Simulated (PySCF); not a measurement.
# C₂H₆GeSi: core binding energies at several levels of theory

How much do the core binding energies of C₂H₆GeSi (`C#[C][GeH2][SiH3]`) depend on the level of theory, and what does each level cost?

Programs: PySCF 2.14.0, with density-fitted response routines of our own. Each step states its level of theory. These are calculated values for one molecule in the gas phase, unless marked as measured. Atoms count from 0, in the outputs and in this text.

### Step 1. The starting structure

10 atoms, charge 0, multiplicity 1; geometry from: GFN2-xTB. The atoms were then displaced at random by about 0.01 Å, so the start is not that level's minimum.

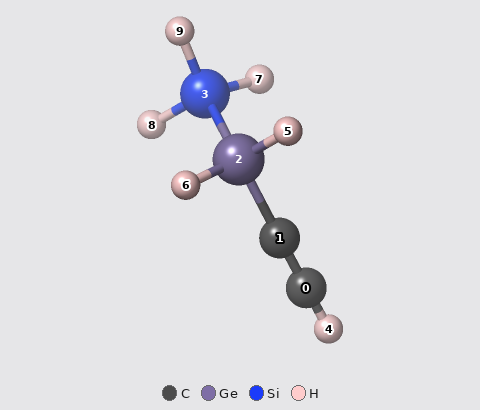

The starting geometry (carbon dark grey, germanium purple, silicon blue, hydrogen pink), atoms numbered.

### Step 2. Relaxing the molecule at PBE0-D3(BJ)/def2-SVP

What the job is given:

```
{"job": {"xc": "PBE0", "basis": "def2-SVP", "d3": "d3bj", "grid": 1, "shake": 0.01, "kind": "geom"}, "charge": 0, "multiplicity": 1}
C      2.058020    -1.822360     0.660840
C      1.464820    -0.821530     0.246940
Ge     0.486720     0.693900    -0.390170
Si    -1.768080     0.500560    -0.067540
H      2.543750    -2.655150     0.999990
H      0.964090     0.842460    -1.815730
H      1.185730     1.858240     0.312230
H     -2.272370    -0.741370    -0.662850
H     -2.120040     0.503470     1.383390
H     -2.492200     1.620840    -0.688170
```

Command:

```console
$ OMP_NUM_THREADS=1 python probes_run.py task.json out
```

The driver reads the jobs from task.json and runs them one after another.

What it wrote:

```text
step   0  E = -2445.33926299  max force = 0.069000
step   1  E = -2445.34731025  max force = 0.010290
step   2  E = -2445.34769920  max force = 0.004223
step   3  E = -2445.34779393  max force = 0.001018
step   4  E = -2445.34780807  max force = 0.000584
step   5  E = -2445.34782970  max force = 0.000545
step   6  E = -2445.34783678  max force = 0.000315
optimisation converged
```

Run time: 29 s. Hardware: 1 thread of Arm Neoverse V1, shared host; peak memory 0.44 GiB.

Relaxation path:

```tsv
step	energy from step 0 (eV)	largest force component (eV/Å)
0	0.0000	3.5481
1	-0.2190	0.5291
2	-0.2296	0.2172
3	-0.2321	0.0523
4	-0.2325	0.0300
5	-0.2331	0.0280
6	-0.2333	0.0162
```

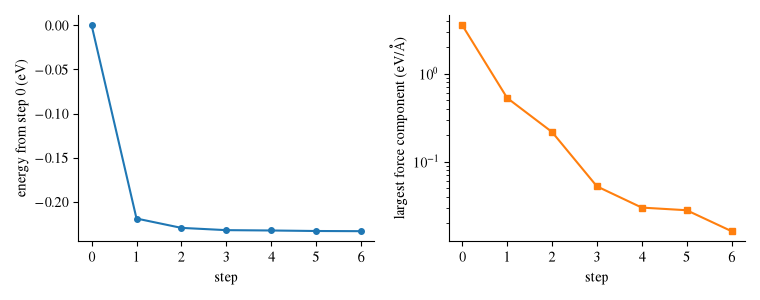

Energy and largest force along the relaxation.

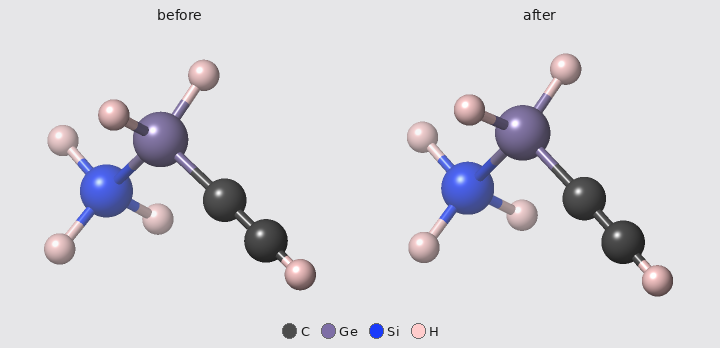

The geometry before (left) and after (right).

Distances of close pairs at the start and the end, largest changes first:

```tsv
bond	before (Å)	after (Å)	change (Å)
Ge2–Si3	2.286	2.383	+0.097
C0–H4	1.022	1.076	+0.054
Ge2–H5	1.511	1.539	+0.028
Si3–H7	1.467	1.493	+0.027
Si3–H9	1.471	1.495	+0.024
C0–C1	1.235	1.217	-0.018
Ge2–H6	1.529	1.539	+0.010
C1–Ge2	1.913	1.904	-0.009
```

The end geometry stands in the next job.

```tsv
at the end point	value
point group (found at 0.08 Å tolerance)	C1
rotational constants (GHz, main isotopes)	5.776, 2.098, 1.599
dipole moment (D)	0.21
```

### Step 3. Core-electron binding energies: SCAN, X2C

What the job is given:

```
{"job": {"kind": "xps"}, "charge": 0, "multiplicity": 1}
C      1.954463    -1.836701     0.707681
C      1.453440    -0.821429     0.262597
Ge     0.600651     0.737249    -0.421325
Si    -1.744617     0.493883    -0.074633
H      2.398301    -2.734220     1.101587
H      0.942693     0.856887    -1.916726
H      1.164647     1.959222     0.324186
H     -2.212559    -0.773084    -0.711679
H     -2.032803     0.448637     1.390245
H     -2.473652     1.648595    -0.682734
```

Level: delta-SCF UKS SCAN, pcX-2 on the ionised atom, pcseg-1 elsewhere, spin-free X2C.

What it wrote:

```text
ground state, core basis on atom 0 (C), 134 functions
  cycle   1  E = -2463.67431463  |g| = 4.24e-01
  cycle   2  E = -2463.63165607  |g| = 5.50e-01
  cycle   3  E = -2463.71975279  |g| = 9.68e-02
  cycle   4  E = -2463.72049542  |g| = 8.38e-02
  cycle   5  E = -2463.72236818  |g| = 1.02e-02
  cycle   6  E = -2463.72240650  |g| = 1.74e-03
  cycle   7  E = -2463.72240947  |g| = 5.04e-04
  cycle   8  E = -2463.72240893  |g| = 1.10e-04
  E(ground) = -2463.88831794 Eh
hole in C 1s of atom 0
  cycle   1  E = -2452.47249269  |g| = 1.50e+00
  cycle   2  E = -2449.90606536  |g| = 2.40e+00
  cycle   3  E = -2452.82729793  |g| = 5.50e-01
  cycle   4  E = -2452.85879408  |g| = 6.32e-01
  cycle   5  E = -2453.03024791  |g| = 2.33e-01
  cycle   6  E = -2453.05656414  |g| = 3.27e-02
  cycle   7  E = -2453.05753113  |g| = 1.34e-02
  cycle   8  E = -2453.05786591  |g| = 7.98e-03
  cycle   9  E = -2453.05806562  |g| = 4.67e-03
  cycle  10  E = -2453.05812490  |g| = 2.15e-03
  cycle  11  E = -2453.05813496  |g| = 7.85e-04
  cycle  12  E = -2453.05813620  |g| = 1.74e-04
  E(ion) = -2453.22316074 Eh   <S^2> = 0.8475   hole on atom = 1.000   binding energy = 290.214 eV
ground state, core basis on atom 1 (C), 134 functions
  cycle   1  E = -2463.72373704  |g| = 6.46e-02
  cycle   2  E = -2463.72178517  |g| = 9.15e-02
  cycle   3  E = -2463.72332163  |g| = 5.06e-02
  cycle   4  E = -2463.72400297  |g| = 4.97e-03
  cycle   5  E = -2463.72401309  |g| = 6.32e-04
  cycle   6  E = -2463.72401344  |g| = 1.88e-04
  E(ground) = -2463.88953989 Eh
hole in C 1s of atom 1
  cycle   1  E = -2452.47668293  |g| = 1.51e+00
  cycle   2  E = -2450.76192662  |g| = 2.17e+00
  cycle   3  E = -2452.91333247  |g| = 4.80e-01
  cycle   4  E = -2453.03222630  |g| = 2.06e-01
  cycle   5  E = -2453.05206444  |g| = 1.03e-01
  cycle   6  E = -2453.05712334  |g| = 4.96e-02
  cycle   7  E = -2453.05892929  |g| = 1.53e-02
  cycle   8  E = -2453.05965386  |g| = 1.07e-02
  cycle   9  E = -2453.06017391  |g| = 6.48e-03
  cycle  10  E = -2453.06020016  |g| = 2.77e-03
  cycle  11  E = -2453.06021831  |g| = 1.35e-03
  cycle  12  E = -2453.06022164  |g| = 4.46e-04
  E(ion) = -2453.22487557 Eh   <S^2> = 0.8755   hole on atom = 1.000   binding energy = 290.200 eV
ground state, core basis on atom 3 (Si), 145 functions
  cycle   1  E = -2463.81022970  |g| = 2.87e-01
  cycle   2  E = -2463.81002565  |g| = 4.59e-02
  cycle   3  E = -2463.80770932  |g| = 9.96e-02
  cycle   4  E = -2463.81031307  |g| = 1.89e-02
  cycle   5  E = -2463.81039313  |g| = 1.41e-03
  cycle   6  E = -2463.81039413  |g| = 1.59e-04
  E(ground) = -2463.93351585 Eh
hole in Si 1s of atom 3
  cycle   1  E = -2394.87704594  |g| = 4.35e+00
  cycle   2  E = -2393.21890438  |g| = 2.69e+00
  cycle   3  E = -2386.04140345  |g| = 2.72e+00
  cycle   4  E = -2395.80186505  |g| = 4.46e-01
  cycle   5  E = -2395.86246183  |g| = 3.71e-01
  cycle   6  E = -2395.91782194  |g| = 2.35e-01
  cycle   7  E = -2395.94418088  |g| = 7.55e-02
  cycle   8  E = -2395.94766702  |g| = 1.09e-02
  cycle   9  E = -2395.94774771  |g| = 2.68e-03
  cycle  10  E = -2395.94774923  |g| = 1.02e-03
  cycle  11  E = -2395.94775026  |g| = 2.82e-04
  E(ion) = -2396.07868579 Eh   <S^2> = 0.7526   hole on atom = 1.000   binding energy = 1846.424 eV
hole in Si 2p of atom 3
  cycle   1  E = -2459.53499041  |g| = 1.23e+00
  cycle   2  E = -2459.23499933  |g| = 1.19e+00
  cycle   3  E = -2459.78007450  |g| = 3.55e-01
  cycle   4  E = -2459.82870378  |g| = 2.65e-01
  cycle   5  E = -2459.85781025  |g| = 1.41e-01
  cycle   6  E = -2459.86930190  |g| = 2.06e-02
  cycle   7  E = -2459.86956030  |g| = 5.80e-03
  cycle   8  E = -2459.86958769  |g| = 1.41e-03
  cycle   9  E = -2459.86958628  |g| = 3.71e-04
  E(ion) = -2460.00426874 Eh   <S^2> = 0.7530   hole on atom = 1.002   binding energy = 106.920 eV
  2p3/2 = 106.707 eV   2p1/2 = 107.330 eV
```

Run time: 17 s. Hardware: 1 thread of Arm Neoverse V1, shared host; peak memory 0.5 GiB.

The holes in one table. −ε is the ground-state orbital energy:

```tsv
hole	stands for	environment	ΔSCF (eV; 2p as the shell's mean)	−ε (eV)	⟨S²⟩
C1s on C0	C0	terminal alkyne carbon	290.21	273.8	0.847
C1s on C1	C1	alkyne carbon	290.20 (doubtful)	273.7	0.876
Si1s on Si3	Si3	silicon bonded to Ge, 3 H	1846.42	1793.6	0.753
Si2p on Si3	Si3	silicon bonded to Ge, 3 H	106.91	96.4	0.753
```

Doubtful: the ion did not converge, its hole moved, or its ⟨S²⟩ is well above 0.75.

With the spin-orbit splitting: Si3 2p3/2 106.71, 2p1/2 107.33 eV. The table gives each 2p level as the mean over the whole 2p shell (two parts 2p3/2, one part 2p1/2), which differs a little from the single hole in the log.

### Step 4. Core-electron binding energies: B3LYP, X2C

The job, as its differences from that of step 3:

```diff
@@ -1,2 +1,2 @@
-{"job": {"kind": "xps"}, "charge": 0, "multiplicity": 1}
+{"job": {"kind": "xps", "xc": "B3LYP"}, "charge": 0, "multiplicity": 1}
 C      1.954463    -1.836701     0.707681
```

Method: delta-SCF UKS B3LYP, pcX-2 on the ionised atom, pcseg-1 elsewhere, spin-free X2C.

What it wrote:

```text
ground state, core basis on atom 0 (C), 134 functions
  cycle   1  E = -2463.84613980  |g| = 3.71e-01
  cycle   2  E = -2463.83098574  |g| = 4.20e-01
  cycle   3  E = -2463.88259187  |g| = 3.75e-02
  cycle   4  E = -2463.88279040  |g| = 3.14e-02
  cycle   5  E = -2463.88302247  |g| = 9.20e-03
  cycle   6  E = -2463.88304593  |g| = 1.03e-03
  cycle   7  E = -2463.88304538  |g| = 1.44e-04
  E(ground) = -2463.88702107 Eh
hole in C 1s of atom 0
  cycle   1  E = -2452.63633089  |g| = 1.51e+00
  cycle   2  E = -2451.16480629  |g| = 2.12e+00
  cycle   3  E = -2453.10640603  |g| = 3.92e-01
  cycle   4  E = -2453.19007237  |g| = 1.65e-01
  cycle   5  E = -2453.20756351  |g| = 8.66e-02
  cycle   6  E = -2453.21087010  |g| = 2.07e-02
  cycle   7  E = -2453.21114712  |g| = 6.70e-03
  cycle   8  E = -2453.21120950  |g| = 2.78e-03
  cycle   9  E = -2453.21123958  |g| = 1.52e-03
  cycle  10  E = -2453.21124748  |g| = 2.53e-04
  E(ion) = -2453.21521426 Eh   <S^2> = 0.7832   hole on atom = 1.000   binding energy = 290.395 eV
ground state, core basis on atom 1 (C), 134 functions
  cycle   1  E = -2463.88405888  |g| = 4.61e-02
  cycle   2  E = -2463.88350901  |g| = 5.15e-02
  cycle   3  E = -2463.88391686  |g| = 3.25e-02
  cycle   4  E = -2463.88418156  |g| = 4.20e-03
  cycle   5  E = -2463.88418534  |g| = 2.04e-04
  E(ground) = -2463.88807027 Eh
hole in C 1s of atom 1
  cycle   1  E = -2452.64239221  |g| = 1.52e+00
  cycle   2  E = -2451.61580343  |g| = 2.02e+00
  cycle   3  E = -2452.99075529  |g| = 7.07e-01
  cycle   4  E = -2453.16548299  |g| = 2.99e-01
  cycle   5  E = -2453.21288509  |g| = 4.72e-02
  cycle   6  E = -2453.21456157  |g| = 1.03e-02
  cycle   7  E = -2453.21470712  |g| = 4.45e-03
  cycle   8  E = -2453.21477657  |g| = 2.77e-03
  cycle   9  E = -2453.21480994  |g| = 8.76e-04
  cycle  10  E = -2453.21481228  |g| = 2.74e-04
  E(ion) = -2453.21873476 Eh   <S^2> = 0.7885   hole on atom = 1.000   binding energy = 290.327 eV
ground state, core basis on atom 3 (Si), 145 functions
  cycle   1  E = -2463.94324122  |g| = 1.64e-01
  cycle   2  E = -2463.94309096  |g| = 4.57e-02
  cycle   3  E = -2463.94221768  |g| = 6.95e-02
  cycle   4  E = -2463.94339409  |g| = 1.56e-02
  cycle   5  E = -2463.94344995  |g| = 1.38e-03
  cycle   6  E = -2463.94345107  |g| = 1.64e-04
  E(ground) = -2463.94722664 Eh
hole in Si 1s of atom 3
  cycle   1  E = -2395.04791861  |g| = 4.39e+00
  cycle   2  E = -2395.33640025  |g| = 2.02e+00
  cycle   3  E = -2395.91040091  |g| = 6.18e-01
  cycle   4  E = -2396.07039628  |g| = 3.38e-01
  cycle   5  E = -2396.11494019  |g| = 2.12e-01
  cycle   6  E = -2396.13890756  |g| = 1.95e-02
  cycle   7  E = -2396.13907275  |g| = 9.87e-03
  cycle   8  E = -2396.13913578  |g| = 9.03e-04
  cycle   9  E = -2396.13913490  |g| = 2.16e-04
  E(ion) = -2396.14286455 Eh   <S^2> = 0.7520   hole on atom = 1.000   binding energy = 1845.051 eV
hole in Si 2p of atom 3
  cycle   1  E = -2459.67559452  |g| = 1.22e+00
  cycle   2  E = -2459.65539321  |g| = 1.00e+00
  cycle   3  E = -2459.99149228  |g| = 1.93e-01
  cycle   4  E = -2460.00083554  |g| = 1.66e-01
  cycle   5  E = -2460.01379788  |g| = 5.96e-02
  cycle   6  E = -2460.01577001  |g| = 9.31e-03
  cycle   7  E = -2460.01582379  |g| = 1.07e-03
  cycle   8  E = -2460.01582556  |g| = 3.95e-04
  E(ion) = -2460.01951982 Eh   <S^2> = 0.7530   hole on atom = 1.002   binding energy = 106.878 eV
  2p3/2 = 106.658 eV   2p1/2 = 107.276 eV
```

It took 22 s on 1 thread of Arm Neoverse V1, shared host; peak memory 0.59 GiB.

The holes in one table. −ε is the ground-state orbital energy:

```tsv
hole	stands for	environment	ΔSCF (eV; 2p as the shell's mean)	−ε (eV)	⟨S²⟩
C1s on C0	C0	terminal alkyne carbon	290.39	277.1	0.783
C1s on C1	C1	alkyne carbon	290.33	277.0	0.788
Si1s on Si3	Si3	silicon bonded to Ge, 3 H	1845.05	1803.1	0.752
Si2p on Si3	Si3	silicon bonded to Ge, 3 H	106.86	99.0	0.753
```

With the spin-orbit splitting: Si3 2p3/2 106.66, 2p1/2 107.28 eV. The table gives each 2p level as the mean over the whole 2p shell (two parts 2p3/2, one part 2p1/2), which differs a little from the single hole in the log.

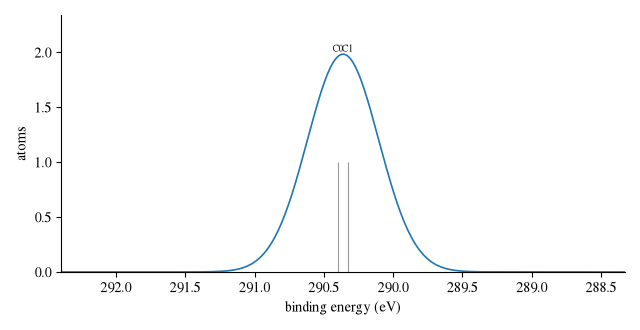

The C1s photoelectron lines, weighted by the number of atoms. Lines are broadened to a width of 0.60 eV (Gaussian).

### Step 5. X-ray photoelectron lines: PBE0, X2C

The job, as its differences from that of step 4:

```diff
@@ -1,2 +1,2 @@
-{"job": {"kind": "xps", "xc": "B3LYP"}, "charge": 0, "multiplicity": 1}
+{"job": {"kind": "xps", "xc": "PBE0"}, "charge": 0, "multiplicity": 1}
 C      1.954463    -1.836701     0.707681
```

Level: delta-SCF UKS PBE0, pcX-2 on the ionised atom, pcseg-1 elsewhere, spin-free X2C.

What it wrote:

```text
ground state, core basis on atom 0 (C), 134 functions
  cycle   1  E = -2463.28129918  |g| = 3.40e-01
  cycle   2  E = -2463.27731870  |g| = 3.43e-01
  cycle   3  E = -2463.31164352  |g| = 3.47e-02
  cycle   4  E = -2463.31177565  |g| = 3.05e-02
  cycle   5  E = -2463.31200230  |g| = 6.74e-03
  cycle   6  E = -2463.31201936  |g| = 7.25e-04
  cycle   7  E = -2463.31201942  |g| = 1.14e-04
  E(ground) = -2463.31527500 Eh
hole in C 1s of atom 0
  cycle   1  E = -2452.08439891  |g| = 1.51e+00
  cycle   2  E = -2450.95988610  |g| = 1.95e+00
  cycle   3  E = -2452.55911574  |g| = 4.06e-01
  cycle   4  E = -2452.64232649  |g| = 1.77e-01
  cycle   5  E = -2452.65698744  |g| = 6.81e-02
  cycle   6  E = -2452.65957671  |g| = 2.19e-02
  cycle   7  E = -2452.65989420  |g| = 6.09e-03
  cycle   8  E = -2452.66000915  |g| = 3.75e-03
  cycle   9  E = -2452.66007238  |g| = 1.67e-03
  cycle  10  E = -2452.66008149  |g| = 2.90e-04
  E(ion) = -2452.66332606 Eh   <S^2> = 0.8004   hole on atom = 1.000   binding energy = 289.854 eV
ground state, core basis on atom 1 (C), 134 functions
  cycle   1  E = -2463.31376201  |g| = 6.19e-02
  cycle   2  E = -2463.31318763  |g| = 5.31e-02
  cycle   3  E = -2463.31336715  |g| = 4.59e-02
  cycle   4  E = -2463.31390679  |g| = 1.41e-03
  cycle   5  E = -2463.31390709  |g| = 1.19e-04
  E(ground) = -2463.31707946 Eh
hole in C 1s of atom 1
  cycle   1  E = -2452.08904659  |g| = 1.52e+00
  cycle   2  E = -2451.23707836  |g| = 1.90e+00
  cycle   3  E = -2452.45614961  |g| = 6.78e-01
  cycle   4  E = -2452.62639340  |g| = 2.56e-01
  cycle   5  E = -2452.66134017  |g| = 3.72e-02
  cycle   6  E = -2452.66247235  |g| = 9.78e-03
  cycle   7  E = -2452.66267127  |g| = 5.74e-03
  cycle   8  E = -2452.66282439  |g| = 3.30e-03
  cycle   9  E = -2452.66288180  |g| = 1.03e-03
  cycle  10  E = -2452.66288240  |g| = 2.84e-04
  E(ion) = -2452.66608676 Eh   <S^2> = 0.8109   hole on atom = 1.000   binding energy = 289.828 eV
ground state, core basis on atom 3 (Si), 145 functions
  cycle   1  E = -2463.37175847  |g| = 2.08e-01
  cycle   2  E = -2463.37154848  |g| = 4.22e-02
  cycle   3  E = -2463.37045470  |g| = 7.58e-02
  cycle   4  E = -2463.37191210  |g| = 1.01e-02
  cycle   5  E = -2463.37193451  |g| = 1.27e-03
  cycle   6  E = -2463.37193449  |g| = 1.08e-04
  E(ground) = -2463.37495912 Eh
hole in Si 1s of atom 3
  cycle   1  E = -2394.50747007  |g| = 4.38e+00
  cycle   2  E = -2394.94950724  |g| = 1.88e+00
  cycle   3  E = -2395.44929684  |g| = 5.10e-01
  cycle   4  E = -2395.55603073  |g| = 2.67e-01
  cycle   5  E = -2395.58546909  |g| = 1.54e-01
  cycle   6  E = -2395.59810295  |g| = 1.30e-02
  cycle   7  E = -2395.59818289  |g| = 6.07e-03
  cycle   8  E = -2395.59820500  |g| = 6.36e-04
  cycle   9  E = -2395.59820457  |g| = 1.97e-04
  E(ion) = -2395.60118641 Eh   <S^2> = 0.7520   hole on atom = 1.000   binding energy = 1844.218 eV
hole in Si 2p of atom 3
  cycle   1  E = -2459.11699384  |g| = 1.22e+00
  cycle   2  E = -2459.16588262  |g| = 9.11e-01
  cycle   3  E = -2459.43947582  |g| = 1.60e-01
  cycle   4  E = -2459.44607643  |g| = 1.36e-01
  cycle   5  E = -2459.45487617  |g| = 4.61e-02
  cycle   6  E = -2459.45606013  |g| = 6.64e-03
  cycle   7  E = -2459.45608676  |g| = 1.01e-03
  cycle   8  E = -2459.45608831  |g| = 3.87e-04
  E(ion) = -2459.45903645 Eh   <S^2> = 0.7537   hole on atom = 1.002   binding energy = 106.558 eV
  2p3/2 = 106.338 eV   2p1/2 = 106.954 eV
```

Run time: 22 s. Hardware: 1 thread of Arm Neoverse V1, shared host; peak memory 0.61 GiB.

The holes in one table. −ε is the ground-state orbital energy:

```tsv
hole	stands for	environment	ΔSCF (eV; 2p as the shell's mean)	−ε (eV)	⟨S²⟩
C1s on C0	C0	terminal alkyne carbon	289.85	278.5	0.800
C1s on C1	C1	alkyne carbon	289.83	278.5	0.811
Si1s on Si3	Si3	silicon bonded to Ge, 3 H	1844.22	1806.9	0.752
Si2p on Si3	Si3	silicon bonded to Ge, 3 H	106.54	99.8	0.754
```

With the spin-orbit splitting: Si3 2p3/2 106.34, 2p1/2 106.95 eV. The table gives each 2p level as the mean over the whole 2p shell (two parts 2p3/2, one part 2p1/2), which differs a little from the single hole in the log.

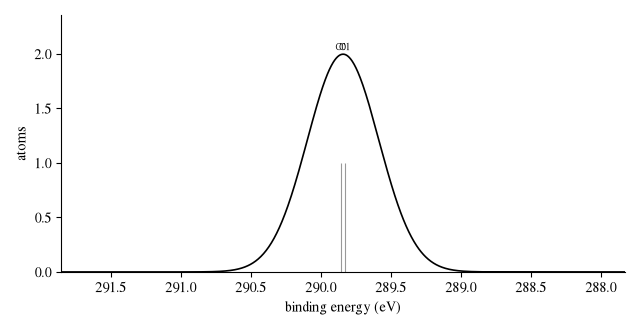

The C1s photoelectron lines, weighted by the number of atoms. Lines are broadened to a width of 0.60 eV (Gaussian).

[end of part 1 of 3]
